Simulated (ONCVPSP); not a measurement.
**F: generating and testing an ONCV potential**

Aim: build the potential from the settings below, then test how well it stands in for the atom: other configurations, scattering, ghost states and the plane-wave cutoff that it needs.

Method: ONCVPSP 4.0.1.1 (patched build), PBE, scalar-relativistic.

### 1 Starting point

The settings as typed:

```json
{
  "element": "fluorine (F, Z = 9)",
  "type": "optimised norm-conserving Vanderbilt (ONCV)",
  "frozen core": "[He]",
  "valence charge": "7",
  "reference configuration": "2s2 2p5",
  "partial waves": "2s: rc 0.55 bohr, ncon 3, nbas 7, qcut 12.4 1/bohr, 2 projectors, debl 2 Ha; 2p: rc 1.55 bohr, ncon 3, nbas 6, qcut 7.6 1/bohr, 2 projectors, debl 1.5 Ha; d scattering state at 0.23 Ha: rc 1.70 bohr, ncon 4, nbas 8, qcut 6.4 1/bohr, 2 projectors, debl 0.8 Ha",
  "local potential": "polynomial inside 0.45 bohr (lpopt 5, dvloc0 2 Ha)",
  "core correction": "Teter function, fcfact 2.25, rcfact 1.05"
}
```

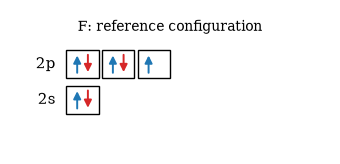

The outer shells as boxes. The arrows follow Hund's rule for the drawing; the calculation itself is spin-unpolarised.

### 2 The generation run

File F.dat:

```
# ATOM AND REFERENCE CONFIGURATION
# atsym  z   nc   nv     iexc    psfile
  F 9.00    1    2        4      upf
#
#   n    l    f
    1    0    2.00
    2    0    2.00
    2    1    5.00
#
# PSEUDOPOTENTIAL AND OPTIMIZATION
# lmax
    2
#
#   l,   rc,      ep,       ncon, nbas, qcut
    0    0.55    0.00    3    7   12.40
    1    1.55    0.00    3    6    7.60
    2    1.70    0.23    4    8    6.40
#
# LOCAL POTENTIAL
# lloc, lpopt,  rc(5),   dvloc0
    4    5    0.45    2.00
#
# VANDERBILT-KLEINMAN-BYLANDER PROJECTORs
# l, nproj, debl
    0    2    2.00
    1    2    1.50
    2    2    0.80
#
# MODEL CORE CHARGE
# icmod, fcfact, rcfact
    3    2.25    1.05
#
# LOG DERIVATIVE ANALYSIS
# epsh1, epsh2, depsh
   -3.00    5.00    0.02
#
# OUTPUT GRID
# rlmax, drl
    6.00    0.01
#
# TEST CONFIGURATIONS
# ncnf
    4
# nvcnf
#   n    l    f
    2
    2    0    2.00
    2    1    4.00
#
    2
    2    0    2.00
    2    1    3.00
#
    2
    2    0    2.00
    2    1    2.00
#
    2
    2    0    2.00
    2    1    4.50
#
```

The run is started by

```
$ oncvpsp.x < F.dat > F.out
```

Output in F.out (without the consistency checks and plot data):

```text
ONCVPSP  (Optimized Norm-Conservinng Vanderbilt PSeudopotential)
scalar-relativistic version 4.0.1.1, modified

#   n    l    f        energy (Ha)
    1    0    2.00    -2.4378532E+01
    2    0    2.00    -1.0987895E+00
    2    1    5.00    -4.0834358E-01

Reference configufation results
  iterations    20
  all-electron total energy (Ha)   -9.97443626D+01

Begin loop to  construct optimized pseudo wave functions
and semi-local pseudopoentials for all angular momenta

   Wellstate for l =  0  n =  3
     eigenvalue =   0.9012
     asymptotic potential =   1.4012
     half-point radius =  2.4980

Calculating optimized projector #   1

 for l=   0

    Fraction of norm inside rc  0.130574
    Optimizing pswf for qcut=  12.38 a_B^-1,  ecut=  76.68 Ha
    Residual kinetic energy error=  2.16D-04 Ha

    Energy error per electron        Cutoff
         Ha          eV             Ha
         0.01000     0.27211       39.89
         0.00100     0.02721       56.44
         0.00010     0.00272      366.11
         0.00001     0.00027      690.25

Calculating optimized projector #   2

 for l=   0

    Fraction of norm inside rc  0.031013
    Optimizing pswf for qcut=  12.38 a_B^-1,  ecut=  76.68 Ha
    Residual kinetic energy error=  5.61D-04 Ha

    Energy error per electron        Cutoff
         Ha          eV             Ha
         0.01000     0.27211       29.06
         0.00100     0.02721       49.30
         0.00010     0.00272      290.11
         0.00001     0.00027      606.50

   Wellstate for l =  1  n =  4
     eigenvalue =   1.0917
     asymptotic potential =   1.5917
     half-point radius =  4.8761

Calculating optimized projector #   1

 for l=   1

    Fraction of norm inside rc  0.803034
    Optimizing pswf for qcut=   7.61 a_B^-1,  ecut=  28.97 Ha
    Residual kinetic energy error=  4.14D-05 Ha

    Energy error per electron        Cutoff
         Ha          eV             Ha
         0.01000     0.27211       19.31
         0.00100     0.02721       23.71
         0.00010     0.00272       27.36
         0.00001     0.00027       54.34

Calculating optimized projector #   2

 for l=   1

    Fraction of norm inside rc  0.073658
    Optimizing pswf for qcut=   7.61 a_B^-1,  ecut=  28.97 Ha
    Residual kinetic energy error=  6.81D-05 Ha

    Energy error per electron        Cutoff
         Ha          eV             Ha
         0.01000     0.27211       18.16
         0.00100     0.02721       23.71
         0.00010     0.00272       28.12
         0.00001     0.00027       56.09

   Wellstate for l =  2  n =  3
     eigenvalue =   0.2300
     asymptotic potential =   0.7300
     half-point radius =  9.5219

   Wellstate for l =  2  n =  4
     eigenvalue =   1.0300
     asymptotic potential =   1.5300
     half-point radius =  5.4128

Calculating optimized projector #   1

 for l=   2

    Fraction of norm inside rc  0.004426
    Optimizing pswf for qcut=   6.40 a_B^-1,  ecut=  20.49 Ha
    Residual kinetic energy error=  1.72D-07 Ha

    Energy error per electron        Cutoff
         Ha          eV             Ha
         0.01000     0.27211        0.66
         0.00100     0.02721        2.02
         0.00010     0.00272        6.80
         0.00001     0.00027       12.53

Calculating optimized projector #   2

 for l=   2

    Fraction of norm inside rc  0.090104
    Optimizing pswf for qcut=   6.40 a_B^-1,  ecut=  20.49 Ha
    Residual kinetic energy error=  1.07D-05 Ha

    Energy error per electron        Cutoff
         Ha          eV             Ha
         0.01000     0.27211        5.07
         0.00100     0.02721       10.98
         0.00010     0.00272       16.33
         0.00001     0.00027       20.59

Construct Vanderbilt / Kleinmman-Bylander projectors

B matrix Hermiticity error, ll=   0
   1   2    1.0506E-04

  Orthonormal projector coefficients  1.7021E+02  1.3644E+01

B matrix Hermiticity error, ll=   1
   1   2   -6.1448E-05

  Orthonormal projector coefficients -5.9668E+00 -2.1264E+00

B matrix Hermiticity error, ll=   2
   1   2    1.0687E-06

  Orthonormal projector coefficients -1.3625E+01 -1.7416E+00

Model core correction analysis
  based on d2Exc/dn_idn_j

d2excae - all-electron derivatives

   -5.476619D-02   -4.676711D-02
   -4.676877D-02   -4.516663D-02

d2excps - pseudofunction derivatives with no core correction

   -5.307774D-02   -4.820861D-02
   -4.820940D-02   -4.490503D-02

rms 2nd derivative error    1.329720E-03

rmatch, rhocmatch    0.3499   12.8213

Teter function model core charge with specified parameters

d2excps - pseudofunction derivatives with core correction

   -5.303567D-02   -4.828600D-02
   -4.828682D-02   -4.505854D-02

rms 2nd derivative error    1.380024E-03

Pseudoatom total energy  -23.428354

Diagnostic tests using Vanderbilt-Kleinman-Bylander pseudopotentials
  1 or more projectors used as specified by nproj input data

   l    rcore       rmatch      e in        delta e   norm test  slope test

   0   0.5513508   0.5680910  -1.0987895  -0.0001255   0.9999542   1.0001292
   0   0.5513508   0.5680910   0.9012105   0.0006520   1.0000443   1.0000443

   1   1.5519534   1.5990740  -0.4083436  -0.0000407   1.0000182   0.9999672
   1   1.5519534   1.5990740   1.0916564  -0.0000175   1.0001544   1.0001544

   2   1.7078368   1.7596904   0.2300000   0.0000041   1.0000254   1.0000254
   2   1.7078368   1.7596904   1.0300000   0.0000095   1.0000576   1.0000576

 Testing for bound ghosts
   n   l    E NL Schr. Eq   E Basis Diag.   E Cutoff

   1   0       -1.098915       -0.678725    610.29

   2   1       -0.408384       -0.406875     64.14

 Testing for highly-localized positive-energy ghosts
       l    <radius>/rc     E Basis Diag.   E Cutoff

       2        0.489720        2.787719    116.82  WARNING - GHOST(+)

Test configuration 0

   n   l     f        eae           eps        diff
   1   0  2.0000  -24.37853201
   2   0  2.0000   -1.09878951   -1.09891502   -1.26D-04
   2   1  5.0000   -0.40834358   -0.40838427   -4.07D-05

    Total energies and differences
      AE_ref= -9.97443626D+01  AE_tst= -9.97443626D+01  dif=  0.00D+00
      PS_ref= -2.34283545D+01  PS_tst= -2.34283545D+01  dif= -5.33D-14
      PSP excitation error=  5.33D-14

Test configuration 1

   n   l     f        eae           eps        diff
   1   0  2.0000  -25.14104769
   2   0  2.0000   -1.74146106   -1.74067588    7.85D-04
   2   1  4.0000   -1.04032161   -1.03193960    8.38D-03

    Total energies and differences
      AE_ref= -9.97443626D+01  AE_tst= -9.90317940D+01  dif=  7.13D-01
      PS_ref= -2.34283545D+01  PS_tst= -2.27188507D+01  dif=  7.10D-01
      PSP excitation error=  3.06D-03

Test configuration 2

   n   l     f        eae           eps        diff
   1   0  2.0000  -26.10145694
   2   0  2.0000   -2.49865894   -2.48846853    1.02D-02
   2   1  3.0000   -1.80083139   -1.76679167    3.40D-02

    Total energies and differences
      AE_ref= -9.97443626D+01  AE_tst= -9.76211871D+01  dif=  2.12D+00
      PS_ref= -2.34283545D+01  PS_tst= -2.13275827D+01  dif=  2.10D+00
      PSP excitation error=  2.24D-02

Test configuration 3

   n   l     f        eae           eps        diff
   1   0  2.0000  -27.24451375
   2   0  2.0000   -3.35182559   -3.31814689    3.37D-02
   2   1  2.0000   -2.67390524   -2.58853130    8.54D-02

    Total energies and differences
      AE_ref= -9.97443626D+01  AE_tst= -9.53928083D+01  dif=  4.35D+00
      PS_ref= -2.34283545D+01  PS_tst= -1.91563674D+01  dif=  4.27D+00
      PSP excitation error=  7.96D-02

Test configuration 4

   n   l     f        eae           eps        diff
   1   0  2.0000  -24.73357002
   2   0  2.0000   -1.40406893   -1.40443190   -3.63D-04
   2   1  4.5000   -0.70677430   -0.70419397    2.58D-03

    Total energies and differences
      AE_ref= -9.97443626D+01  AE_tst= -9.94671589D+01  dif=  2.77D-01
      PS_ref= -2.34283545D+01  PS_tst= -2.31516568D+01  dif=  2.77D-01
      PSP excitation error=  5.06D-04
```

It took 4.1 s on 1 thread of Neoverse-N1, shared host.

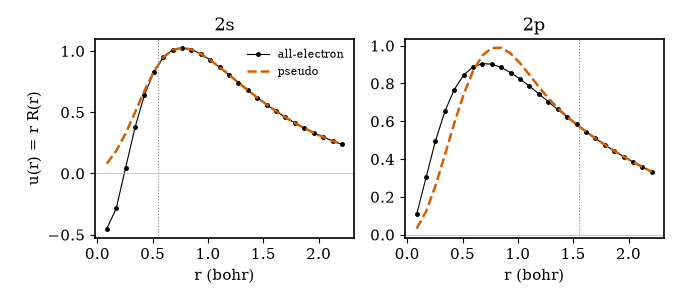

Bound waves of the atom and their pseudo partners (2s, 2p), with the matching radii dotted. The curves join 26 sampled radii.

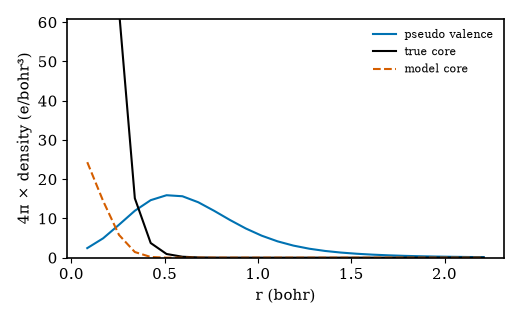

Valence density, true core and model core. The true core is left out near the nucleus, where the program caps it.

### 3 Transferability, from the output's test configurations

Energies count from the reference configuration 2s2 2p5; the error is all-electron less pseudo.

| valence configuration | charge | ΔE all-electron (eV) | error AE − PS (meV) |
| --- | --- | --- | --- |
| 2s2 2p4 | +1 | 19.390 | +83 |
| 2s2 2p3 | +2 | 57.774 | +610 |
| 2s2 2p2 | +3 | 118.413 | +2166 |
| 2s2 2p4.5 | +0.5 | 7.543 | +14 |

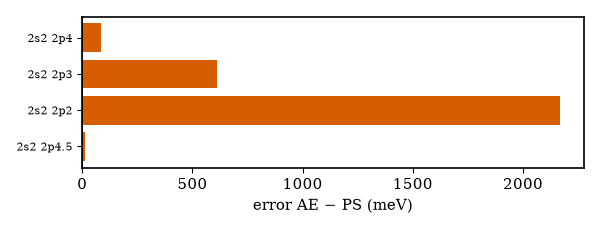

Error of the potential in each test configuration.

### 4 Scattering by logarithmic derivatives

Taken from the files of the generation run. The phase is arctan(r·R′/R) of the radial function R, unwrapped, with energies in Ha. A pole is an energy at which the radial function vanishes at the test radius. The pseudo phase is shifted by a multiple of π to meet the all-electron one at the reference energy. Levels narrower than the energy grid can be missing from the poles. The last column is the largest difference on the grid between −0.5 and +0.5 Ha.

| channel | radius (bohr) | reference (Ha) | poles AE | poles PS | window around the reference with phases within 0.05 rad (Ha) | largest difference near zero (rad) |
| --- | --- | --- | --- | --- | --- | --- |
| s | 0.56 | -1.10 | none | none | the whole range | 0.000 |
| p | 1.57 | -0.41 | 0.12 | 0.12 | the whole range | 0.000 |
| d | 1.73 | 0.23 | 3.67 | 2.72, 3.95 | below 2.6 | 0.000 |

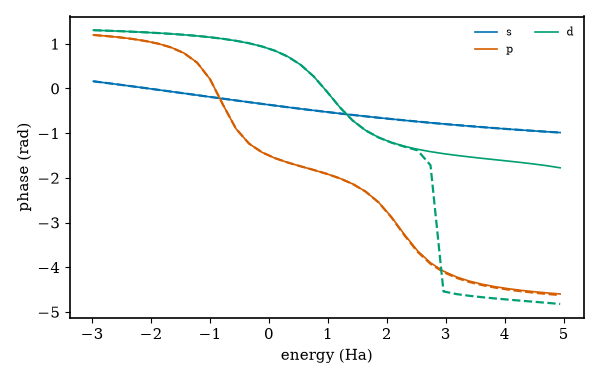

All-electron (solid) and pseudo (dashed) phases against energy.

### 5 Convergence and ghost test

Read off the output, the cutoffs (Ha) at which the residual kinetic energy of the hardest occupied pseudo-wave falls to 1 and 0.1 mHa per electron: 56 Ha and 366 Ha.

The program's own ghost test: no bound ghost flagged; GHOST(+) flagged for d at 75.9 eV.

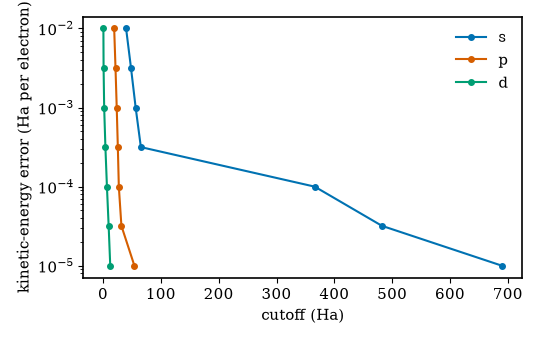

Convergence profile of the first projector's wave in each channel.

### 6 Results

```
                                                quantity                   value
  cutoffs for 1 and 0.1 mHa per electron, occupied waves        56 Ha and 366 Ha
                                            bound ghosts              none found
                                          GHOST(+) flags              d at 76 eV
                            largest test error (AE − PS)  +2166 meV, for 2s2 2p2
largest phase difference near zero energy, channels read               0.000 rad
 rms error of d²Exc/dn², without and with the model core       1.33 and 1.38 mHa
```

By total energies transferability is poor: the largest error is 2166 meV on 118.4 eV, for 2s2 2p2. That test lies far up in energy; among those under 40 eV, nearer to bonding, the largest error is 83 meV. It counts as hard, with 56 Ha needed at the looser tolerance. The tighter tolerance needs 366 Ha, and converged work needs a cutoff nearer that. At the looser tolerance the 2s wave is the slowest; 2p needs 24 Ha. The program's ghost test flags no bound state. Near zero energy the phases of the channels with partial waves agree within 0.001 rad. The program also flags highly localised states, GHOST(+) (d).
